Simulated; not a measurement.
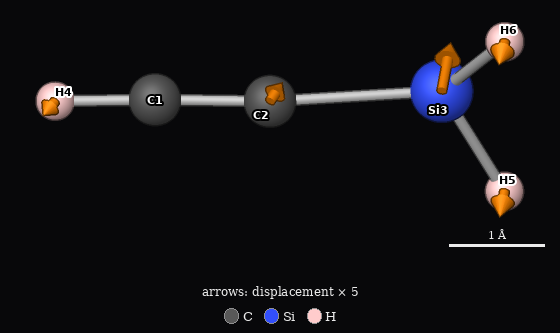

This is a relaxation of C2H3Si (multiplicity 2). The starting structure is drawn; orange arrows show the displacements, magnified 5 times. The two geometries are superimposed by the best rigid fit.

Style: ball-and-stick. Shown from a free direction.

The run was meant to prepare an end point of a later path (hydrogen shift) calculation, from a guessed geometry; whether the relaxed structure still is that end point isn't judged here.

Computed with an electronic-structure code, UKS PBE-D4/def2-SVP.

Input
```yaml
crystal:
  periodic: [false, false, false]
  atoms:
    - { symbol: C, position_ang: [-0.66954, -1.60964, -0.22139] }
    - { symbol: C, position_ang: [-0.22799, -0.49291, -0.0742] }
    - { symbol: Si, position_ang: [0.27641, 1.23951, 0.11266] }
    - { symbol: H, position_ang: [-1.01889, -2.59386, -0.34297] }
    - { symbol: H, position_ang: [1.11667, 1.76985, -0.94456] }
    - { symbol: H, position_ang: [0.52333, 1.68704, 1.47045] }
magnetization:
  spin_polarized: true
  initial_magnetization: 1
basis:
  gaussian: { orbitals: def2-SVP }
hamiltonian:
  xc: pbe
  dispersion: d4
relax:
  f_tol: 0.02
  max_steps: 50
```

Run as
```bash
dft run input.yaml --threads 1 --pin off --max-ram 2048MiB --backend cpu --events-out ev --progress --plain --runs-dir out
```

> Which element moves most?

Silicon: up to 0.14 Å, against 0.07 Å for hydrogen.

> What happened in the run?

The largest move after the best rigid fit is that of Si3, 0.14 Å. By element the largest moves are Si 0.14 Å, H 0.07 Å, C 0.06 Å. Some distances before and after: Si3–H5 1.451 → 1.503 Å, C1–H4 1.051 → 1.083 Å, C1–C2 1.210 → 1.234 Å. Bond angles that change, for instance: H5–Si3–H6 118.1° → 112.4°, C2–Si3–H5 115.8° → 111.9°. After 6 geometry steps the energy has fallen by 3.13 kcal/mol. The largest force component goes from 2.4 to 0.0073 eV/Å.

The PBE-D4/def2-SVP relaxation behind this (6 atoms in its input) took 15 s (wall time) on one thread of Arm Neoverse V2. The host was shared with other jobs. The program was a development build.
